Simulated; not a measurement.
# C3H8 + H2: molecular dynamics

The plan is to follow the two partners and see whether they stay together, part or react. The start is relaxed first. Runs: 400 steps of 1 fs at constant energy, with velocities drawn for 1000 K; 400 steps of 0.5 fs at constant energy, with velocities drawn for 1000 K. SMILES of the start: [H][H].CCC.

Program: an electronic-structure code. Level of theory: RKS B3LYP-D4/STO-3G. These are calculated values, not measurements.

**1. The structure to begin with**

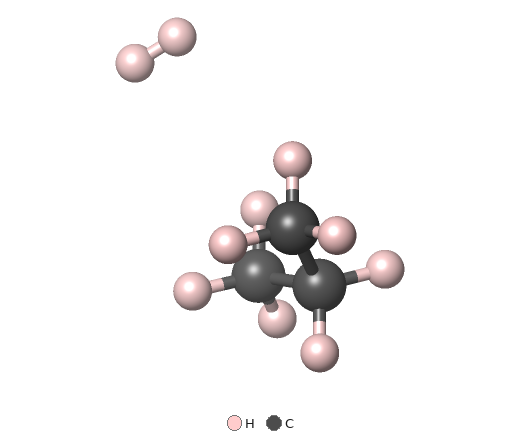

Start, viewed from a free direction; hydrogen pink, carbon dark grey.

Structure file:

```xyz
13

H    -0.4249   -0.1098   -3.5768
H     0.0051    0.5360   -3.5122
C     0.4652   -1.0861    0.0409
C     0.3840   -0.0579    1.1628
C    -0.6464    1.0232    0.8603
H     0.7772   -0.6135   -0.8874
H    -0.5066   -1.5476   -0.1215
H     1.1803   -1.8678    0.2863
H     0.1184   -0.5599    2.0962
H     1.3640    0.4036    1.3027
H    -0.6874    1.7524    1.6665
H    -1.6351    0.5842    0.7440
H    -0.3939    1.5431   -0.0617
```

**2. Preparing the start**

input.yaml

```yaml
crystal:
  periodic: [false, false, false]
  atoms:
    - { symbol: H, position_ang: [-0.4249, -0.1098, -3.5768] }
    - { symbol: H, position_ang: [0.0051, 0.536, -3.5122] }
    - { symbol: C, position_ang: [0.4652, -1.0861, 0.0409] }
    - { symbol: C, position_ang: [0.384, -0.0579, 1.1628] }
    - { symbol: C, position_ang: [-0.6464, 1.0232, 0.8603] }
    - { symbol: H, position_ang: [0.7772, -0.6135, -0.8874] }
    - { symbol: H, position_ang: [-0.5066, -1.5476, -0.1215] }
    - { symbol: H, position_ang: [1.1803, -1.8678, 0.2863] }
    - { symbol: H, position_ang: [0.1184, -0.5599, 2.0962] }
    - { symbol: H, position_ang: [1.364, 0.4036, 1.3027] }
    - { symbol: H, position_ang: [-0.6874, 1.7524, 1.6665] }
    - { symbol: H, position_ang: [-1.6351, 0.5842, 0.744] }
    - { symbol: H, position_ang: [-0.3939, 1.5431, -0.0617] }
basis:
  gaussian: { orbitals: STO-3G }
hamiltonian:
  xc: b3lyp
  dispersion: d4
relax:
  f_tol: 0.02
  max_steps: 40
```

Run with:

```console
$ dft run input.yaml --threads 1 --pin off --max-ram 2048MiB --backend cpu --events-out ev --progress --plain --runs-dir out
```

Output, cut to the lines that bear on the results:

```text
Warning: RAYON_NUM_THREADS=1 ignored (pool sized by the plan → 1); use --threads N
[...]
Functional definition: B3LYP
[...]
365 factors; integrals over basis functions are off by at most 1.4e-5 eV
[...]
mean field -3235.29698035 eV, -118.8949710649 hartree, gradient 3.3e-5 eV, S^2 0.000000; 0 other end points of the search recorded, 0 dependent functions left out
[...]
reference -3235.29718761 eV, -118.8949786816 hartree; 14, 14 occupied and 11, 11 virtual orbitals, 365 factors
relax step   1: F+E_penalty+E_count = -3235.53971009 eV  Δ(F+E_penalty+E_count) = +0.000e0 eV  max|allowed force component| = 1.722e0 eV/Å  Δτ_max = 0.0000 Å  (17 SCF iters, accepted)
[...]
relax step   4: F+E_penalty+E_count = -3235.65645635 eV  Δ(F+E_penalty+E_count) = -2.051e-4 eV  max|allowed force component| = 2.961e-2 eV/Å  Δτ_max = 0.0168 Å  (16 SCF iters, accepted)
[...]
relax step   7: F+E_penalty+E_count = -3235.65670073 eV  Δ(F+E_penalty+E_count) = -2.745e-6 eV  max|allowed force component| = 1.573e-1 eV/Å  Δτ_max = 0.0454 Å  (14 SCF iters, accepted)
[...]
relax step  10: F+E_penalty+E_count = -3235.65698345 eV  Δ(F+E_penalty+E_count) = +3.781e-4 eV  max|allowed force component| = 2.479e-1 eV/Å  Δτ_max = 0.0637 Å  (16 SCF iters, rejected (line search))
[...]
relax step  13: F+E_penalty+E_count = -3235.65776486 eV  Δ(F+E_penalty+E_count) = -1.074e-4 eV  max|allowed force component| = 1.407e-1 eV/Å  Δτ_max = 0.0479 Å  (14 SCF iters, accepted)
[...]
365 factors; integrals over basis functions are off by at most 2.3e-5 eV
mean field -3235.41616573 eV, -118.8993510468 hartree, gradient 1.9e-5 eV, S^2 0.000000; 1 other end points of the search recorded, 0 dependent functions left out
[...]
reference -3235.41637155 eV, -118.8993586105 hartree; 14, 14 occupied and 11, 11 virtual orbitals, 365 factors
Total energy: -3235.65911933 eV, -118.9082794270 hartree
Atom 0 at    -0.320954    -0.001625    -3.212427 Å, force     0.001271     0.001312     0.006789 eV/Å
Atom 1 at    -0.101990     0.551104    -3.633297 Å, force    -0.001662     0.000314    -0.003876 eV/Å
Atom 2 at     0.476170    -1.134342     0.026304 Å, force     0.000764    -0.001073     0.001534 eV/Å
Atom 3 at     0.382803    -0.062939     1.149539 Å, force     0.000129    -0.000007    -0.000601 eV/Å
Atom 4 at    -0.658823     1.044133     0.821186 Å, force     0.000028     0.000050    -0.000079 eV/Å
Atom 5 at     0.777123    -0.671480    -0.925863 Å, force    -0.000794    -0.000186    -0.001183 eV/Å
Atom 6 at    -0.497591    -1.625712    -0.122330 Å, force     0.000644     0.000415    -0.000900 eV/Å
Atom 7 at     1.217263    -1.905802     0.285612 Å, force     0.000179    -0.000425     0.000658 eV/Å
Atom 8 at     0.107954    -0.552889     2.099915 Å, force    -0.000491     0.000170    -0.000331 eV/Å
Atom 9 at     1.374271     0.400147     1.295593 Å, force    -0.000324    -0.000286    -0.000003 eV/Å
Atom 10 at    -0.702803     1.788504     1.630908 Å, force    -0.000287    -0.000017    -0.000518 eV/Å
Atom 11 at    -1.661806     0.607863     0.697121 Å, force     0.000217     0.000175    -0.000822 eV/Å
Atom 12 at    -0.391717     1.562937    -0.112163 Å, force     0.000327    -0.000442    -0.000668 eV/Å
Dipole moment:     0.002624     0.000509     0.003187 e Å
```

Wall time 13 s (1 thread of an x86-64 CPU, shared host); peak memory 0.12 GiB.

The steps of the relaxation:

| step | energy from step 1 (eV) | largest force component (eV/Å) |
| --- | --- | --- |
| 1 | 0.0000 | 1.7220 |
| 2 | -0.1071 | 0.7018 |
| 3 | -0.1165 | 0.0500 |
| 4 | -0.1167 | 0.0296 |
| 5 | -0.1169 | 0.0130 |
| 6 | -0.1170 | 0.0732 |
| 7 | -0.1170 | 0.1573 |
| 8 | -0.1175 | 0.0050 |
| 9 | -0.1177 | 0.0651 |
| 10x | -0.1173 | 0.2479 |
| 11 | -0.1179 | 0.0190 |
| 12x | -0.1144 | 0.5086 |
| 13 | -0.1181 | 0.1407 |
| 14 | -0.1184 | 0.1095 |
| 15 | -0.1192 | 0.0068 |

Step 1 is the start. 2 steps were tried and not accepted (marked x).

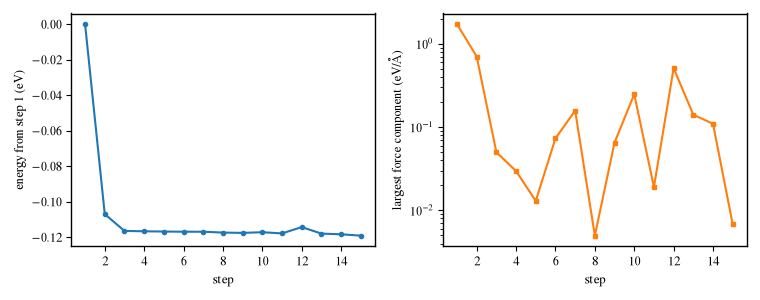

How energy and force went from step to step.

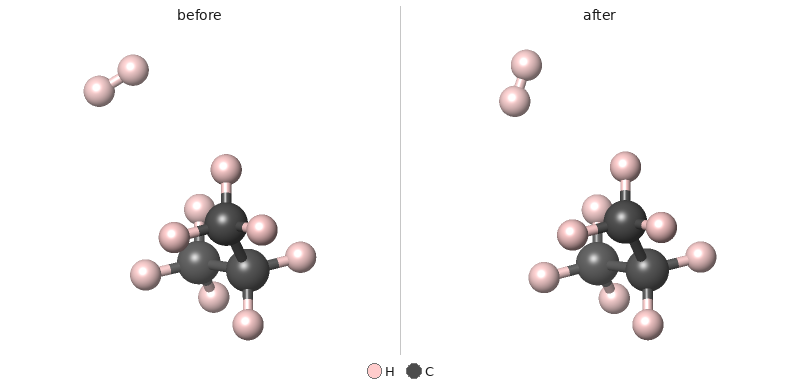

Before and after, at one scale.

After: Bond lengths: H1–H2 0.728 Å, C3–C4 1.555 Å, C4–C5 1.555 Å, C3–H6 1.101 Å, C3–H7 1.101 Å, C3–H8 1.101 Å, C4–H9 1.104 Å, C4–H10 1.104 Å, C5–H11 1.101 Å, C5–H12 1.101 Å, C5–H13 1.101 Å. Angles (14 of 18 angles, heavy atoms first): C3–C4–C5 112.2°, C3–C4–H9 109.3°, C3–C4–H10 109.3°, C5–C4–H9 109.3°, C5–C4–H10 109.3°, C4–C3–H6 110.6°, C4–C3–H7 110.6°, C4–C3–H8 110.7°, C4–C5–H11 110.7°, C4–C5–H12 110.6°, C4–C5–H13 110.6°, H9–C4–H10 107.2°, H6–C3–H7 108.2°, H6–C3–H8 108.3°.

**3. Run 1**

400 steps of 1 fs at constant energy, with velocities drawn for 1000 K, from the relaxed start.

input.yaml

```yaml
crystal:
  periodic: [false, false, false]
  atoms:
    - { symbol: H, position_ang: [-0.320954, -0.001625, -3.212427] }
    - { symbol: H, position_ang: [-0.10199, 0.551104, -3.633297] }
    - { symbol: C, position_ang: [0.47617, -1.134342, 0.026304] }
    - { symbol: C, position_ang: [0.382803, -0.062939, 1.149539] }
    - { symbol: C, position_ang: [-0.658823, 1.044133, 0.821186] }
    - { symbol: H, position_ang: [0.777123, -0.67148, -0.925863] }
    - { symbol: H, position_ang: [-0.497591, -1.625712, -0.12233] }
    - { symbol: H, position_ang: [1.217263, -1.905802, 0.285612] }
    - { symbol: H, position_ang: [0.107954, -0.552889, 2.099915] }
    - { symbol: H, position_ang: [1.374271, 0.400147, 1.295593] }
    - { symbol: H, position_ang: [-0.702803, 1.788504, 1.630908] }
    - { symbol: H, position_ang: [-1.661806, 0.607863, 0.697121] }
    - { symbol: H, position_ang: [-0.391717, 1.562937, -0.112163] }
basis:
  gaussian: { orbitals: STO-3G }
hamiltonian:
  xc: b3lyp
  dispersion: d4
md:
  timestep: 1.0
  n_steps: 400
  ensemble: nve
  temperature: 1000.0
  initial_velocities: maxwell_boltzmann
  seed: 298622
```

Run with:

```console
$ dft run input.yaml --threads 1 --pin off --max-ram 2048MiB --backend cpu --events-out ev --progress --plain --runs-dir out
```

Output, cut to the lines that bear on the results:

```text
Warning: RAYON_NUM_THREADS=1 ignored (pool sized by the plan → 1); use --threads N
[...]
[... 1 set-up line as earlier in the session ...]
[...]
364 factors; integrals over basis functions are off by at most 1.4e-5 eV
[...]
mean field -3235.41613914 eV, -118.8993500697 hartree, gradient 2.0e-5 eV, S^2 0.000000; 0 other end points of the search recorded, 0 dependent functions left out
[...]
reference -3235.41634513 eV, -118.8993576395 hartree; 14, 14 occupied and 11, 11 virtual orbitals, 364 factors
md step     0: t =     0.00 fs  T =  1000.0 K  F+E_penalty+E_count = -3235.65888693 eV  E_kin = 1.421860 eV  conserved = -3234.23702694 eV  (18 SCF iters)
[...]
md step    18: t =    18.00 fs  T =   658.1 K  F+E_penalty+E_count = -3235.14891716 eV  E_kin = 0.935661 eV  conserved = -3234.21325634 eV  (22 SCF iters, 5 dispersion substeps)
[...]
md step    36: t =    36.00 fs  T =   445.0 K  F+E_penalty+E_count = -3234.82734590 eV  E_kin = 0.632739 eV  conserved = -3234.19460737 eV  (23 SCF iters, 5 dispersion substeps)
[...]
md step    54: t =    54.00 fs  T =   525.9 K  F+E_penalty+E_count = -3234.95367207 eV  E_kin = 0.747780 eV  conserved = -3234.20589190 eV  (23 SCF iters, 5 dispersion substeps)
[...]
md step    70: t =    70.00 fs  T =   580.6 K  F+E_penalty+E_count = -3235.02556328 eV  E_kin = 0.825555 eV  conserved = -3234.20000853 eV  (23 SCF iters, 5 dispersion substeps)
md step    71: t =    71.00 fs  T =   704.5 K  F+E_penalty+E_count = -3235.22875133 eV  E_kin = 1.001730 eV  conserved = -3234.22702099 eV  (23 SCF iters, 5 dispersion substeps)
```

**4. More of the same log: dynamics from the start**

Output, continued, cut to the lines that bear on the results:

```text
md step    72: t =    72.00 fs  T =   722.6 K  F+E_penalty+E_count = -3235.25510621 eV  E_kin = 1.027416 eV  conserved = -3234.22768973 eV  (23 SCF iters, 5 dispersion substeps)
[...]
md step    95: t =    95.00 fs  T =   592.7 K  F+E_penalty+E_count = -3235.05502191 eV  E_kin = 0.842766 eV  conserved = -3234.21225607 eV  (22 SCF iters, 5 dispersion substeps)
[...]
md step   118: t =   118.00 fs  T =   675.7 K  F+E_penalty+E_count = -3235.16895219 eV  E_kin = 0.960773 eV  conserved = -3234.20817946 eV  (23 SCF iters, 5 dispersion substeps)
[...]
md step   141: t =   141.00 fs  T =   588.1 K  F+E_penalty+E_count = -3235.03712434 eV  E_kin = 0.836200 eV  conserved = -3234.20092434 eV  (23 SCF iters, 5 dispersion substeps)
[...]
md step   163: t =   163.00 fs  T =   610.4 K  F+E_penalty+E_count = -3235.08199962 eV  E_kin = 0.867858 eV  conserved = -3234.21414189 eV  (23 SCF iters, 5 dispersion substeps)
md step   164: t =   164.00 fs  T =   574.8 K  F+E_penalty+E_count = -3235.02864726 eV  E_kin = 0.817274 eV  conserved = -3234.21137353 eV  (23 SCF iters, 5 dispersion substeps)
```

**5. More of the same log: dynamics from the start**

Output, continued, cut to the lines that bear on the results:

```text
md step   165: t =   165.00 fs  T =   553.5 K  F+E_penalty+E_count = -3234.99161597 eV  E_kin = 0.786954 eV  conserved = -3234.20466188 eV  (23 SCF iters, 5 dispersion substeps)
[...]
md step   183: t =   183.00 fs  T =   482.3 K  F+E_penalty+E_count = -3234.89619651 eV  E_kin = 0.685763 eV  conserved = -3234.21043399 eV  (23 SCF iters, 5 dispersion substeps)
[...]
md step   201: t =   201.00 fs  T =   639.6 K  F+E_penalty+E_count = -3235.12691243 eV  E_kin = 0.909487 eV  conserved = -3234.21742577 eV  (23 SCF iters, 5 dispersion substeps)
[...]
md step   219: t =   219.00 fs  T =   584.1 K  F+E_penalty+E_count = -3235.04606496 eV  E_kin = 0.830559 eV  conserved = -3234.21550594 eV  (22 SCF iters, 5 dispersion substeps)
[...]
Atom 3 at    -0.182899     0.274741     0.331835 Å, force     1.452057     0.123787     0.518789 eV/Å
Atom 4 at    -0.043391    -0.034912     1.928776 Å, force    -2.730898     0.492717    -2.819241 eV/Å
Atom 5 at     0.474548     2.345714     0.360964 Å, force     0.765654     1.042240     0.662587 eV/Å
Atom 6 at    -1.353228     2.188535     0.594655 Å, force     1.107669    -0.240259     0.023227 eV/Å
Atom 7 at    -0.589749     1.974024    -1.005688 Å, force     0.265501    -0.076650     0.849291 eV/Å
Atom 8 at    -1.032818    -0.233134    -0.111432 Å, force    -0.549241    -0.735407    -0.139741 eV/Å
Atom 9 at     0.767563    -0.043021    -0.270027 Å, force    -1.675763     0.459434     1.404221 eV/Å
Atom 10 at     0.154588    -1.125815     2.108590 Å, force    -0.019248     1.235622     0.411022 eV/Å
Atom 11 at    -0.943943     0.430319     2.438144 Å, force     0.290314    -1.638533    -0.542221 eV/Å
Atom 12 at     0.655457     0.699769     2.195994 Å, force     2.805673     0.461902     1.213820 eV/Å
Dipole moment:     0.000082     0.015958    -0.003181 e Å
```

It took 6.5 min on 1 thread of an x86-64 CPU, shared host; peak memory 0.12 GiB.

**6. Frames and traces**

One step in 29; energies are changes from step 0:

```csv
time (fs),T (K),potential energy change (meV/atom),total energy change (meV/atom),closest contact of the partners (Å)
0.0,1000,0.0,0.00,2.62
29.0,765,26.0,0.36,2.39
58.0,734,29.4,0.32,3.31
87.0,752,28.0,0.90,3.69
116.0,629,42.3,1.66,4.69
145.0,592,46.5,1.89,5.91
174.0,539,52.7,2.31,7.47
203.0,542,52.4,2.30,8.83
232.0,549,51.8,2.41,10.42
261.0,453,62.3,2.53,11.60
290.0,509,56.2,2.55,12.99
319.0,566,49.8,2.29,14.27
348.0,481,59.1,2.40,15.54
377.0,618,43.9,2.06,16.91
400.0,515,55.5,2.36,17.89
```

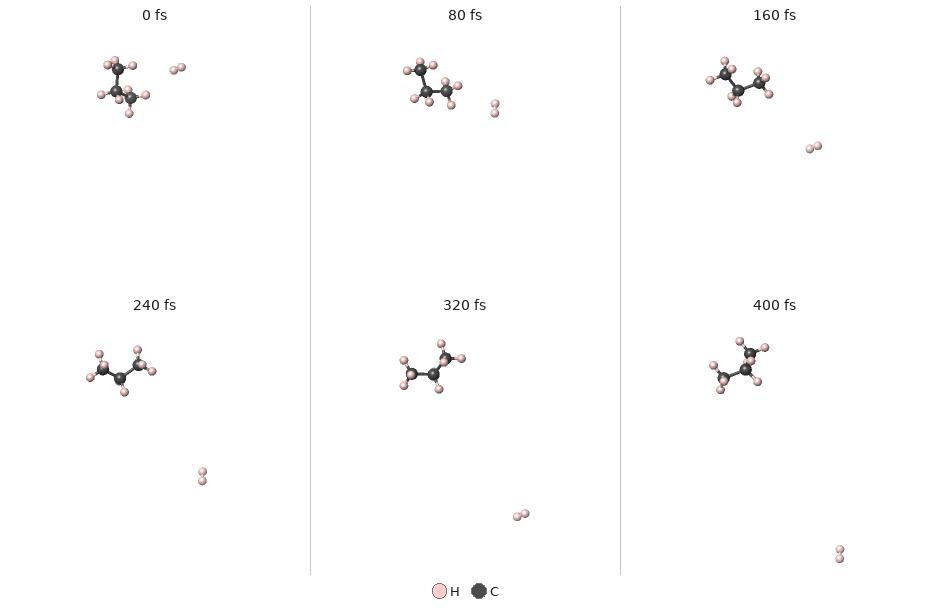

Six frames of the run, seen from a chosen angle. Sticks join atoms within a bonding distance in each frame.

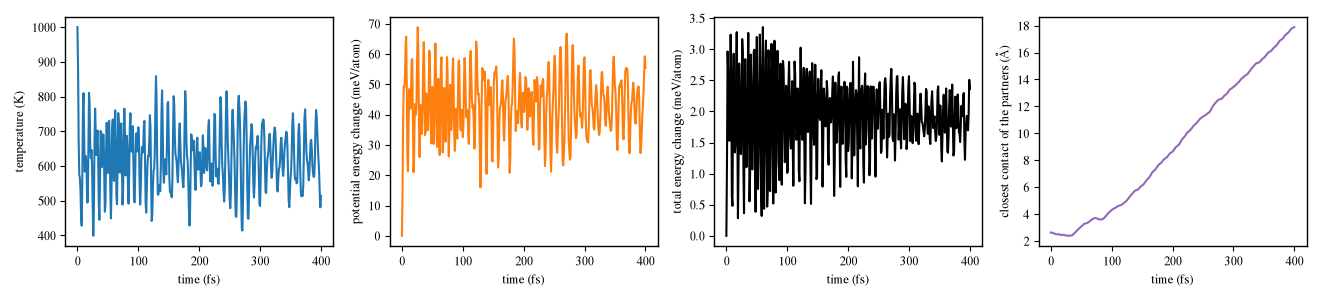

Traces against time; each panel has its own scale.

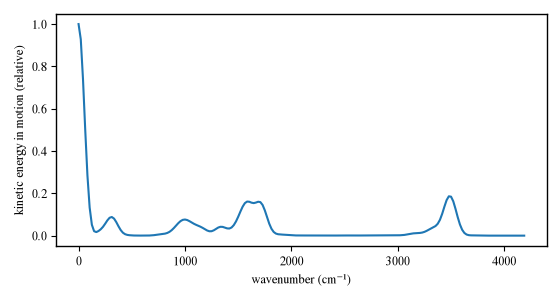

Power spectrum of the mass-weighted velocities; a run of 400 fs resolves no finer than about 170 cm⁻¹.

(Part 1 of 2 ends here.)
